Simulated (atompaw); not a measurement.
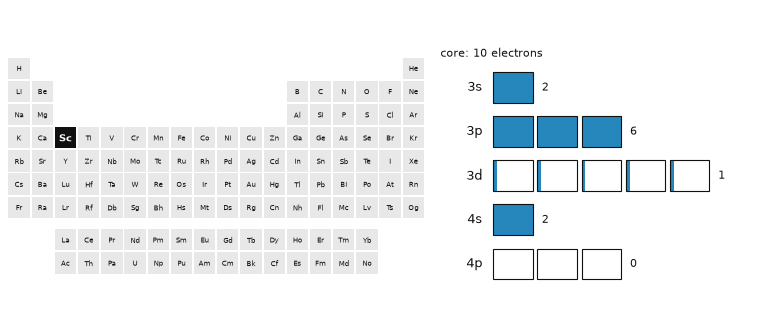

Left, the place of scandium in the periodic table; right, the valence shells of the reference configuration: a box for each of the 2l + 1 orbitals, shaded by the share of the shell that is filled, with the electron count at the right.

## Sc: pseudopotential generation

System: scandium (Sc, Z = 21), core [Ne], reference valence 3s2 3p6 3d1 4s2 4p0, valence charge 11.
Method: PAW (atompaw) potential, PBEsol, scalar-relativistic, made with atompaw 4.2.0.5.

### Input
```
Sc 21
GGA-PBESOL scalarrelativistic loggrid 1500 logderivrange -6 5 276
4 4 3 0 0 0
4 1 0
3 2 1
0 0 0
c
c
v
v
c
v
v
v
2
2.05 1.60 2.05 1.45
n
n
y
2.5
n
custom rrkj gramschmidtortho besselshape
3 0.5 vpsmatchnc
1.40
2.05
1.70
2.05
1.50
2.05
```

The lines that ask for output files, and the closing END, are left off the end of the input.

Run as:
```bash
atompaw < Sc.input > Sc.log
```

### Log
```
 Completed calculations for Sc (AE)

 Exchange-correlation type: GGA, Perdew-Burke-Ernzerhof modified (PBEsol)

 Radial integration grid is logarithmic
 r0 =   3.8866614E-04 h =   8.1619889E-03   n =      1500 rmax =   8.0000000E+01

 Scalar relativistic calculation

 AEatom converged in  46 iterations
   nz     =  21.00
   delta  =       2.991849457540E-17

 All Electron Orbital energies:
  n  l      occupancy      energy
  1  0      2.0000000E+00 -3.2277664E+02
  2  0      2.0000000E+00 -3.4813964E+01
  3  0      2.0000000E+00 -4.0333198E+00
  4  0      2.0000000E+00 -3.0783389E-01
  2  1      6.0000000E+00 -2.8514060E+01
  3  1      6.0000000E+00 -2.4657587E+00
  4  1      0.0000000E+00 -1.0660923E-01
  3  2      1.0000000E+00 -2.3860617E-01

 Total energy
   Total                    :    -1526.29100391952989

 ---
 Completed calculations for Sc (SC)

 Exchange-correlation type: GGA, Perdew-Burke-Ernzerhof modified (PBEsol)

 Radial integration grid is logarithmic
 r0 =   3.8866614E-04 h =   8.1619889E-03   n =      1500 rmax =   8.0000000E+01

 Scalar relativistic calculation

 SCatom converged in   1 iterations
   nz     =  21.00
   delta  =       2.195534260672E-18

 Valence Electron Orbital energies:
  n  l      occupancy      energy
   3  0      2.0000000E+00 -4.0333198E+00
   4  0      2.0000000E+00 -3.0783389E-01
   3  1      6.0000000E+00 -2.4657587E+00
   4  1      0.0000000E+00 -1.0660923E-01
   3  2      1.0000000E+00 -2.3860617E-01

 Total energy
   Total                    :    -1526.29100391907059
   Valence                  :     -154.76701484740414

 PAW parameters:
       lmax =            2
         rc =    2.0652934070126219
        irc =         1052
   rc_shape =    1.6035123842975343
    rc_vloc =    2.0652934070126219
    rc_core =    1.4538680930695584
   Vloc: VPS match (norm-conservation) with l= 3;e=   5.0000E-01
   Projector type: RRKJ pseudization + Gram-Schmidt ortho.
   Bessel compensation charge shape zeroed at   1.6035E+00

 Number of basis functions     6
 No.   n  nodes  l      Energy         Cp coeff         Occ
  1    3    2    0   -0.4033320E+01  0.1000000E+01  0.2000000E+01
  2    4    3    0   -0.3078339E+00 -0.9673678E-01  0.2000000E+01
  3    3    1    1   -0.2465759E+01  0.1000000E+01  0.6000000E+01
  4    4    2    1   -0.1066092E+00 -0.1455362E+01  0.0000000E+00
  5    3    0    2   -0.2386062E+00  0.1000000E+01  0.1000000E+01
  6  999    1    2    0.2500000E+01  0.2854924E+01  0.0000000E+00

 Eigenvalues of overlap operator (in the basis of projectors):
    1       -3.35767674E+01
    2        4.52788925E-02
    3        1.17553455E+00
    4        1.30663895E+00
    5        9.59334764E+00
    6        1.19616100E+03

The overlap operator has at least one negative eigenvalue!
It might be not positive definite...
Program is stopping.
This probably means that your projectors are too similar
or that your PAW basis is incomplete.
Advice: try to change your input parameters (f.i. : reference energies).
```

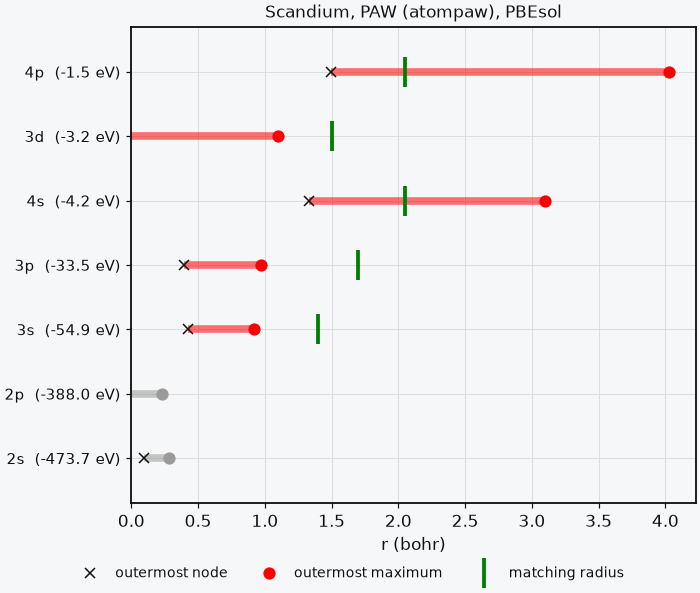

Outer shells of the all-electron reference atom: each bar runs from the outermost node (or the nucleus) to the outermost maximum of u(r); the tick is the radius chosen for the pseudo-wave. Shells without a tick have no pseudo-wave of their own. Levels, nodes and maxima are from ld1.x, scalar-relativistic.

- Radii against the shells: 3s: 1.40 bohr, outside the maximum; 3p: 1.70 bohr, outside the maximum; 4s: 2.05 bohr, between node and maximum; 3d: 1.50 bohr, outside the maximum; 4p: 2.05 bohr, between node and maximum.

### Outcome

- outcome: ended with an error
- hardware: 1 CPU thread, shared host
- wall time: 15 s

### Diagnosis

The generator stopped with the message “atompaw: The overlap operator has at least one negative eigenvalue!”. In words: the overlap operator built from these waves and projectors is not positive definite.
